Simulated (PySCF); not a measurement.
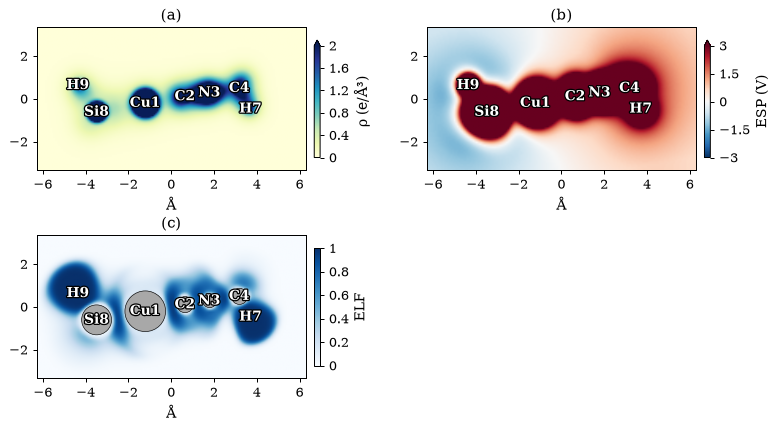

*C$_{2}$H$_{6}$CuNSi (Cu(CNMe)(SiH3)). (a) total electron density; (b) molecular electrostatic potential; (c) ELF on the plane of atoms N3, C4 and H7. Grey discs cover the atomic cores in the ELF map.*

Geometry: PBE0-D3(BJ)/def2-SVP.

Method: wB97X-D/def2-SVPD, SCF density, gas phase in PySCF.

```xyz
11

Cu    0.0386   -0.0190   -1.1531
C     0.0396   -0.0199    0.7308
N     0.0238   -0.0145    1.8958
C     0.0019   -0.0065    3.3022
H     0.2754    0.9915    3.6737
H     0.7170   -0.7456    3.6908
H    -1.0063   -0.2589    3.6608
Si    0.0093   -0.0070   -3.4633
H     1.3178    0.3660   -4.1184
H    -0.9776    0.9552   -4.0805
H    -0.3415   -1.3267   -4.1079
```

### What do the fields say about this system?

The section cuts through Cu, C, N, H and Si sites. C–N (1.17 Å): the density is about 3.3 e/Å³ at the midpoint; the ELF peaks at about 0.85 between the atoms; a multiple bond. C–Cu (1.88 Å): the density is about 0.75 e/Å³ at the midpoint; the ELF peaks at about 0.95 in the valence shell of C, 0.6 Å from its nucleus, and is about 0.25 at the midpoint. Cu–Si (2.31 Å): ρ is about 0.54 e/Å³ halfway; the ELF peaks at about 0.90 between the atoms. C–H (1.10 Å): ρ at the midpoint is about 2 e/Å³; the ELF climbs to about 1 towards the hydrogen, as it does in any bond to H; a covalent bond by its length. Si–H (1.51 Å): the density is about 0.71 e/Å³ at the midpoint; the ELF climbs to about 1 towards the hydrogen. Outside the dense part of the molecule the potential is most negative (−1.4 V) near H9.

Run time: the TDDFT wB97X-D/def2-SVPD run behind this (11 atoms in its input) took 19 s of wall time on one thread of AMD EPYC 9R45, with a peak memory of 0.87 GiB. The host was shared with other jobs, which can slow a run.
